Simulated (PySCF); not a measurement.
**C₄H₉NOSi (SMILES C=N[C@H]1CC[SiH2]O1): density, localisation and related maps**

```xyz
16

C     1.9179    0.8655    0.8489
N     1.4772   -0.3125    0.7332
C     0.5401   -0.6269   -0.3116
C    -0.7310   -1.2352    0.3083
C    -1.6418   -0.0799    0.7485
Si   -1.3104    1.1526   -0.6390
O     0.1584    0.4679   -1.1206
H     1.6302    1.6874    0.1701
H     2.6318    1.0900    1.6541
H     1.0413   -1.3674   -0.9588
H    -1.2365   -1.8366   -0.4644
H    -0.4575   -1.9082    1.1336
H    -1.3116    0.3391    1.7128
H    -2.6909   -0.3886    0.8594
H    -2.2898    1.1104   -1.7648
H    -1.1247    2.5722   -0.2153
```

Geometry: PBE0-D3(BJ)/def2-SVP.

These are results of wB97X-D/def2-SVPD, SCF density, gas phase (PySCF 2.14.0), not measurements.

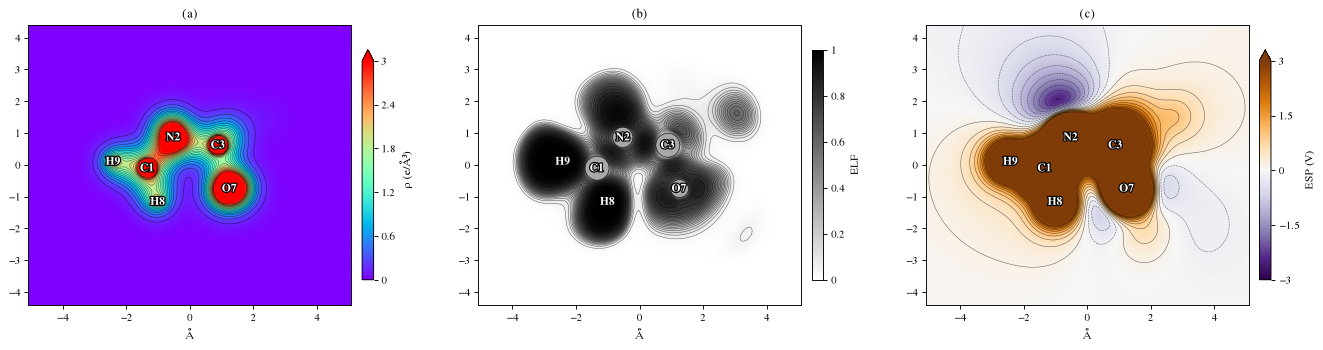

Figure 1. (a) total electron density; (b) electron localisation function; (c) molecular electrostatic potential on the plane of atoms C1, N2 and C3. Grey discs cover the atomic cores in the ELF map.

Read the bonding off the picture.

- Atoms in the plane: C, N, O and H.
- C–N (1.26 Å): the density is about 2.8 e/Å³ at the midpoint; the ELF peaks at about 0.90 between the atoms: a short, multiple covalent bond.
- C–O (1.41 Å): ρ at the midpoint is about 2 e/Å³, with its minimum of 1.7 e/Å³ about 0.5 Å from C; the ELF peaks at about 0.90 between the atoms, as expected for a polar covalent bond.
- C–H (1.10 Å): ρ at the midpoint is about 2 e/Å³; the ELF climbs to about 1 towards the hydrogen, as it does in any bond to H (an ordinary covalent bond to hydrogen).
- C–N (1.44 Å): ρ at the midpoint is about 2 e/Å³; the ELF peaks at about 0.95 between the atoms: localised, covalent bonding.
- The ELF also peaks beside O7 and N2, away from the bonds: lone-pair regions.
- In this plane, outside the dense part of the molecule, the potential is most negative (−2.4 V) near N2.

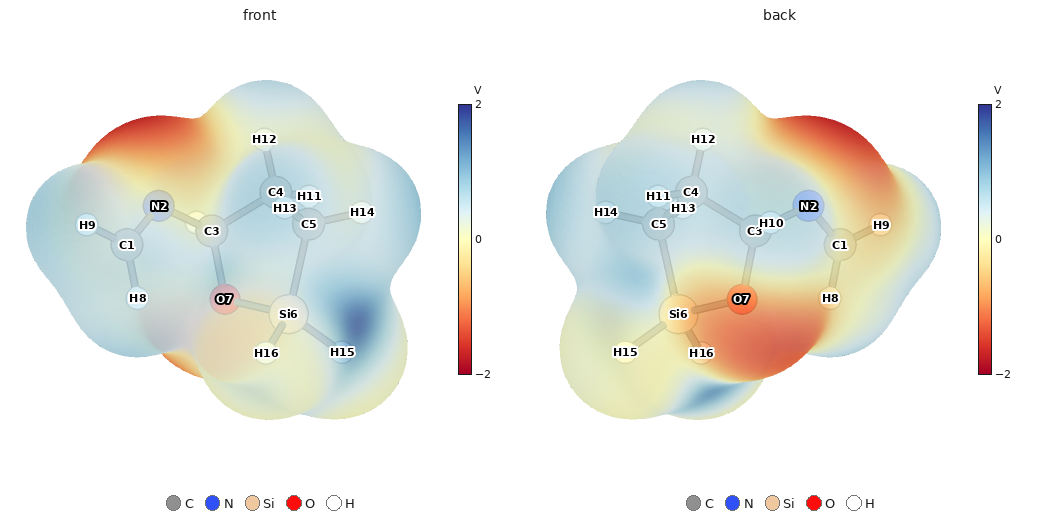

Figure 2. The electrostatic potential painted on the density surface at 0.002 e/bohr³, seen from the front and from behind; the colour scale runs from red (negative) to blue (positive).

Which sites attract a positive test charge, and which a negative one?

A positive charge is drawn to the negative regions and a negative charge to the positive ones. The most negative region (about −1.6 V) lies over N2, the most positive (about +1.5 V) over Si6. N2 is a likely acceptor of a hydrogen bond.

Time and hardware: the TDDFT wB97X-D/def2-SVPD run behind this (16 atoms in its input) took 13 min of wall time on one thread of Intel Xeon at 2.5 GHz, with a peak memory of 1 GiB. The host was shared, so the time is rough.
